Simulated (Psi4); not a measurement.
## Single-point calculation, with input and output: C₂H₈OSi (charge +1)

The run: single-point calculation of C₂H₈OSi, charge +1, multiplicity 2. Method and program: B3LYP/def2-SVPD, UKS (Psi4 1.11).

The geometry was optimised with B3LYP/def2-SVPD.

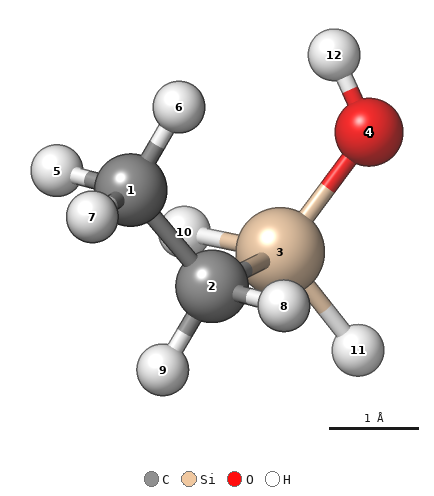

Figure 1. The structure as given in the input (ball-and-stick view, seen at a tilt; atoms are numbered from 1 in the order of the input).

**Summary**

```csv
quantity,value
outcome,converged
total energy,−445.245388 hartree
basis functions,151
⟨S²⟩,0.756
hardware,"1 thread of Intel Xeon @ 2.50GHz (Skylake/Cascade Lake), 160 GiB of memory available, shared host"
wall time,35 s
peak memory,1.3 GiB
```

**Input (job.py)**
```python
import psi4

psi4.set_memory(1600000000)
psi4.set_num_threads(1)
psi4.set_output_file('c2h8osi.out', False)

mol = psi4.geometry("""
1 2
C     -1.509670    -0.314360    -0.169999
C     -0.232264    -0.596337     0.636370
Si     1.352794     0.122543    -0.087338
O      1.324800     1.808011    -0.169514
H     -1.434135    -0.703372    -1.196942
H     -1.712618     0.765101    -0.237117
H     -2.389990    -0.782144     0.294619
H     -0.341478    -0.219404     1.666908
H     -0.074543    -1.685524     0.729929
H      1.569285    -0.437222    -1.457579
H      2.513365    -0.198681     0.784906
H      0.839681     2.233110    -0.882412
units angstrom
symmetry c1
""")

options = {'basis': 'def2-SVPD', 'reference': 'uks'}
psi4.set_options(options)

e = psi4.energy("b3lyp")
print(f'total energy {e:.8f} hartree = {e * 27.211386:.5f} eV')
```

Launched with:
```bash
python job.py
```

**Output**
```
Psi4 1.11 release

   => Loading Basis Set <=

    Name: DEF2-SVPD
    Role: ORBITAL
    Keyword: BASIS

         ---------------------------------------------------------
                                   SCF
                              UKS Reference
                        1 Threads,   1525 MiB Core
         ---------------------------------------------------------

  ==> Geometry <==

    Molecular point group: c1
    Full point group: C1

    Geometry (in Angstrom), charge = 1, multiplicity = 2:

       Center              X                  Y                   Z               Mass
    ------------   -----------------  -----------------  -----------------  -----------------
         C           -1.997545972811    -0.582433421843    -0.171861627155    12.000000000000
         C           -0.720139972811    -0.864410421843     0.634507372845    12.000000000000
         SI           0.864918027189    -0.145530421843    -0.089200627155    27.976926534650
         O            0.836924027189     1.539937578157    -0.171376627155    15.994914619570
         H           -1.922010972811    -0.971445421843    -1.198804627155     1.007825032230
         H           -2.200493972811     0.497027578157    -0.238979627155     1.007825032230
         H           -2.877865972811    -1.050217421843     0.292756372845     1.007825032230
         H           -0.829353972811    -0.487477421843     1.665045372845     1.007825032230
         H           -0.562418972811    -1.953597421843     0.728066372845     1.007825032230
         H            1.081409027189    -0.705295421843    -1.459441627155     1.007825032230
         H            2.025489027189    -0.466754421843     0.783043372845     1.007825032230
         H            0.351805027189     1.965036578157    -0.884274627155     1.007825032230

  Running in c1 symmetry.

  Rotational constants: A =      0.33344  B =      0.11439  C =      0.09622 [cm^-1]
  Rotational constants: A =   9996.36114  B =   3429.33215  C =   2884.69110 [MHz]
  Nuclear repulsion =  174.053340057374129

  Charge       = 1
  Multiplicity = 2
  Electrons    = 41
  Nalpha       = 21
  Nbeta        = 20

  ==> Algorithm <==

  SCF Algorithm Type is DF.
  DIIS enabled.
  MOM disabled.
  Fractional occupation disabled.
  Guess Type is SAD.
  Energy threshold   = 1.00e-06
  Density threshold  = 1.00e-06
  Integral threshold = 1.00e-12

  ==> Primary Basis <==

  Basis Set: DEF2-SVPD
    Blend: DEF2-SVPD
    Number of shells: 67
    Number of basis functions: 151
    Number of Cartesian functions: 159
    Spherical Harmonics?: true
    Max angular momentum: 2

  ==> DFT Potential <==

   => LibXC <=

    Version 7.1.2

   => Composite Functional: B3LYP <=

    B3LYP Hyb-GGA Exchange-Correlation Functional

    Deriv               =              1
    GGA                 =           TRUE
    Meta                =          FALSE

    Exchange Hybrid     =           TRUE
    MP2 Hybrid          =          FALSE

   => Exchange Functionals <=

    0.0800   Slater exchange
    0.7200         Becke 88

   => Exact (HF) Exchange <=

    0.2000               HF

   => Correlation Functionals <=

    0.1900   Vosko, Wilk & Nusair (VWN5_RPA)
    0.8100   Lee, Yang & Parr

   => LibXC Density Thresholds  <==

    XC_HYB_GGA_XC_B3LYP:  1.00E-15

   => Molecular Quadrature <=

    Radial Scheme          =       TREUTLER
    Pruning Scheme         =           NONE
    Nuclear Scheme         =       TREUTLER

    Blocking Scheme        =         OCTREE
    BS radius alpha        =              1
    Pruning alpha          =              1
    Radial Points          =             75
    Spherical Points       =            302
    Total Points           =         258476
    Total Blocks           =           1959
    Max Points             =            256
    Max Functions          =            149
    Weights Tolerance      =       1.00E-15

   => Loading Basis Set <=

    Name: (DEF2-SVPD AUX)
    Role: JKFIT
    Keyword: DF_BASIS_SCF

  ==> Integral Setup <==

  DFHelper Memory: AOs need 0.091 GiB; user supplied 0.144 GiB.
  SCF_SUBTYPE=INCORE selected. In-core MEM_DF algorithm will be used.
  Using in-core AOs.

  ==> MemDFJK: Density-Fitted J/K Matrices <==

    J tasked:                   Yes
    K tasked:                   Yes
    wK tasked:                   No
    Memory [MiB]:               147
    Algorithm:                 Core
    Schwarz Cutoff:           1E-12
    Mask sparsity (%):       0.6930
    Fitting Condition:        1E-10

   => Auxiliary Basis Set <=

  Basis Set: (DEF2-SVPD AUX)
    Blend: DEF2-UNIVERSAL-JKFIT
    Number of shells: 161
    Number of basis functions: 499
    Number of Cartesian functions: 586
    Spherical Harmonics?: true
    Max angular momentum: 4

  Cached 100.0% of DFT collocation blocks in 0.973 [GiB].

  Minimum eigenvalue in the overlap matrix is 2.5425117521E-04.
  Reciprocal condition number of the overlap matrix is 2.4240380728E-05.
    Using symmetric orthogonalization.

  ==> Pre-Iterations <==

  SCF Guess: Superposition of Atomic Densities via on-the-fly atomic UHF (no occupation information).

   -------------------------
    Irrep   Nso     Nmo
   -------------------------
     A        151     151
   -------------------------
    Total     151     151
   -------------------------

  ==> Iterations <==

                           Total Energy        Delta E     RMS |[F,P]|

   @DF-UKS iter SAD:  -444.93459652200261   -4.44935e+02   0.00000e+00
   @DF-UKS iter   1:  -444.74605604584701    1.88540e-01   6.43676e-03 DIIS/ADIIS
   @DF-UKS iter   2:  -443.61845178843311    1.12760e+00   1.16929e-02 DIIS/ADIIS
   @DF-UKS iter   3:  -445.16537978339636   -1.54693e+00   2.31661e-03 DIIS/ADIIS
   @DF-UKS iter   4:  -445.16479534656349    5.84437e-04   2.62216e-03 DIIS/ADIIS
   @DF-UKS iter   5:  -445.24454252691334   -7.97472e-02   1.85799e-04 DIIS/ADIIS
   @DF-UKS iter   6:  -445.24513321313327   -5.90686e-04   9.89299e-05 DIIS
   @DF-UKS iter   7:  -445.24529753498086   -1.64322e-04   5.96127e-05 DIIS
   @DF-UKS iter   8:  -445.24536166863032   -6.41336e-05   1.79644e-05 DIIS
   @DF-UKS iter   9:  -445.24537976797342   -1.80993e-05   9.58618e-06 DIIS
   @DF-UKS iter  10:  -445.24538553910452   -5.77113e-06   4.81725e-06 DIIS
   @DF-UKS iter  11:  -445.24538787058157   -2.33148e-06   1.29424e-06 DIIS
   @DF-UKS iter  12:  -445.24538805074769   -1.80166e-07   6.84290e-07 DIIS
  Energy and wave function converged.

  ==> Post-Iterations <==

   Electrons on quadrature grid:
      Nalpha   =   21.0000219888 ; deviation = 2.199e-05
      Nbeta    =   20.0000287441 ; deviation = 2.874e-05
      Ntotal   =   41.0000507329 ; deviation = 5.073e-05

   @Spin Contamination Metric:   5.685289001E-03
   @S^2 Expected:                7.500000000E-01
   @S^2 Observed:                7.556852890E-01
   @S   Expected:                5.000000000E-01
   @S   Observed:                5.000000000E-01

    Orbital Energies [Eh]
    ---------------------

    Alpha Occupied:

       1A    -66.385987     2A    -19.404669     3A    -10.444442
       4A    -10.399022     5A     -5.545240     6A     -3.909687
       7A     -3.907877     8A     -3.904696     9A     -1.239448
      10A     -0.991230    11A     -0.853308    12A     -0.790281
      13A     -0.706132    14A     -0.675071    15A     -0.646588
      16A     -0.621290    17A     -0.609568    18A     -0.589301
      19A     -0.569959    20A     -0.547899    21A     -0.547443

    Alpha Virtual:

      22A     -0.197129    23A     -0.159005    24A     -0.135933
      25A     -0.128717    26A     -0.123832    27A     -0.110611
      28A     -0.098554    29A     -0.095592    30A     -0.067657
      31A     -0.062044    32A     -0.043795    33A     -0.037105
      34A     -0.025882    35A     -0.017747    36A     -0.013922
      37A     -0.006817    38A     -0.000970    39A      0.010342
      40A      0.015434    41A      0.033869    42A      0.049437
      43A      0.064516    44A      0.074647    45A      0.092281
      46A      0.096289    47A      0.110153    48A      0.117614
      49A      0.131423    50A      0.137723    51A      0.147309
      52A      0.161809    53A      0.172044    54A      0.179802
      55A      0.185724    56A      0.190077    57A      0.201825
      58A      0.204650    59A      0.208725    60A      0.218411
      61A      0.226296    62A      0.230825    63A      0.239205
      64A      0.251491    65A      0.265034    66A      0.273648
      67A      0.281178    68A      0.288345    69A      0.299846
      70A      0.318089    71A      0.324732    72A      0.329243
      73A      0.334719    74A      0.349526    75A      0.355108
      76A      0.379088    77A      0.381222    78A      0.391901
      79A      0.408771    80A      0.426014    81A      0.443811
      82A      0.452530    83A      0.458488    84A      0.493046
      85A      0.521937    86A      0.545727    87A      0.593426
      88A      0.616452    89A      0.630093    90A      0.657795
      91A      0.677299    92A      0.689042    93A      0.725257
      94A      0.743007    95A      0.750565    96A      0.772588
      97A      0.807045    98A      0.815119    99A      0.822075
     100A      0.837347   101A      0.872818   102A      0.904268
     103A      0.938418   104A      0.969258   105A      1.011740
     106A      1.030618   107A      1.097628   108A      1.109546
     109A      1.143056   110A      1.181918   111A      1.389147
     112A      1.401261   113A      1.422152   114A      1.456863
     115A      1.470363   116A      1.498573   117A      1.505907
     118A      1.556850   119A      1.587252   120A      1.618349
     121A      1.625888   122A      1.646835   123A      1.671026
     124A      1.692275   125A      1.753147   126A      1.765904
     127A      1.767495   128A      1.777471   129A      1.856260
     130A      1.873132   131A      1.900963   132A      1.936782
     133A      2.036305   134A      2.079668   135A      2.093349
     136A      2.094319   137A      2.179961   138A      2.257248
     139A      2.320026   140A      2.401090   141A      2.405016
     142A      2.596045   143A      2.629233   144A      2.686256
     145A      2.762932   146A      2.788495   147A      2.835261
     148A      2.880906   149A      2.923073   150A      2.936996
     151A      3.629410

    Beta Occupied:

       1A    -66.385574     2A    -19.396460     3A    -10.438162
       4A    -10.398471     5A     -5.544884     6A     -3.908555
       7A     -3.906775     8A     -3.904772     9A     -1.220089
      10A     -0.976217    11A     -0.838777    12A     -0.783115
      13A     -0.689653    14A     -0.665897    15A     -0.629385
      16A     -0.609696    17A     -0.589592    18A     -0.567183
      19A     -0.555887    20A     -0.535348

    Beta Virtual:

      21A     -0.456449    22A     -0.194433    23A     -0.154380
      24A     -0.131514    25A     -0.124127    26A     -0.119281
      27A     -0.107690    28A     -0.097038    29A     -0.091606
      30A     -0.064960    31A     -0.058691    32A     -0.041057
      33A     -0.034737    34A     -0.020430    35A     -0.015031
      36A     -0.010666    37A     -0.004395    38A      0.003168
      39A      0.012007    40A      0.017219    41A      0.035642
      42A      0.052591    43A      0.066988    44A      0.077671
      45A      0.093703    46A      0.099364    47A      0.111669
      48A      0.119255    49A      0.133481    50A      0.140970
      51A      0.149347    52A      0.163635    53A      0.174345
      54A      0.182534    55A      0.188099    56A      0.191303
      57A      0.203989    58A      0.206994    59A      0.210019
      60A      0.220413    61A      0.227415    62A      0.232204
      63A      0.240848    64A      0.253111    65A      0.266572
      66A      0.274999    67A      0.285501    68A      0.290446
      69A      0.301348    70A      0.319253    71A      0.326074
      72A      0.330687    73A      0.337772    74A      0.351046
      75A      0.357006    76A      0.380674    77A      0.382919
      78A      0.393970    79A      0.410547    80A      0.428207
      81A      0.447414    82A      0.455850    83A      0.460618
      84A      0.495857    85A      0.525363    86A      0.553156
      87A      0.597620    88A      0.618975    89A      0.633476
      90A      0.661807    91A      0.680326    92A      0.694027
      93A      0.728381    94A      0.747350    95A      0.755586
      96A      0.775901    97A      0.814916    98A      0.818265
      99A      0.825164   100A      0.842676   101A      0.878985
     102A      0.913903   103A      0.942978   104A      0.974509
     105A      1.020419   106A      1.036308   107A      1.102540
     108A      1.115660   109A      1.151860   110A      1.193832
     111A      1.394977   112A      1.406674   113A      1.425876
     114A      1.465188   115A      1.478865   116A      1.504924
     117A      1.514709   118A      1.565164   119A      1.593098
     120A      1.621841   121A      1.632410   122A      1.655844
     123A      1.679230   124A      1.699174   125A      1.766557
     126A      1.771241   127A      1.776001   128A      1.783681
     129A      1.863190   130A      1.875841   131A      1.908493
     132A      1.946586   133A      2.043432   134A      2.090185
     135A      2.099458   136A      2.101689   137A      2.188887
     138A      2.269514   139A      2.323650   140A      2.408336
     141A      2.411105   142A      2.604089   143A      2.652139
     144A      2.704941   145A      2.771494   146A      2.807725
     147A      2.841965   148A      2.888648   149A      2.929393
     150A      2.945351   151A      3.636073

    Final Occupation by Irrep:
              A
    DOCC [    20 ]
    SOCC [     1 ]
    NA   [    21 ]
    NB   [    20 ]

  @DF-UKS Final Energy:  -445.24538805074769

   => Energetics <=

    Nuclear Repulsion Energy =            174.0533400573741289
    One-Electron Energy =                -947.9110898559744101
    Two-Electron Energy =                 363.3422843436809444
    DFT Exchange-Correlation Energy =     -34.7299225958284055
    Empirical Dispersion Energy =           0.0000000000000000
    VV10 Nonlocal Energy =                  0.0000000000000000
    Total Energy =                       -445.2453880507476924

  UHF NO Occupations:
  HONO-2 :   19  A 1.9996765
  HONO-1 :   20  A 1.9980673
  HONO-0 :   21  A 1.0000000
  LUNO+0 :   22  A 0.0019327
  LUNO+1 :   23  A 0.0003235
  LUNO+2 :   24  A 0.0001822
  LUNO+3 :   25  A 0.0001180

Computation Completed

Properties will be evaluated at   0.000000,   0.000000,   0.000000 [a0]

Properties computed using the SCF density matrix

 Multipole Moments:

 ------------------------------------------------------------------------------------
     Multipole            Electronic (a.u.)      Nuclear  (a.u.)        Total (a.u.)
 ------------------------------------------------------------------------------------

 L = 1.  Multiply by 2.5417464519 to convert [e a0] to [Debye]
 Dipole X            :          3.9079821           -4.6020724           -0.6940903
 Dipole Y            :          2.4450763           -2.9701047           -0.5250284
 Dipole Z            :          0.0777322           -0.2958108           -0.2180786
 Magnitude           :                                                    0.8972037

 ------------------------------------------------------------------------------------

	total time  =         33 seconds =       0.55 minutes
```
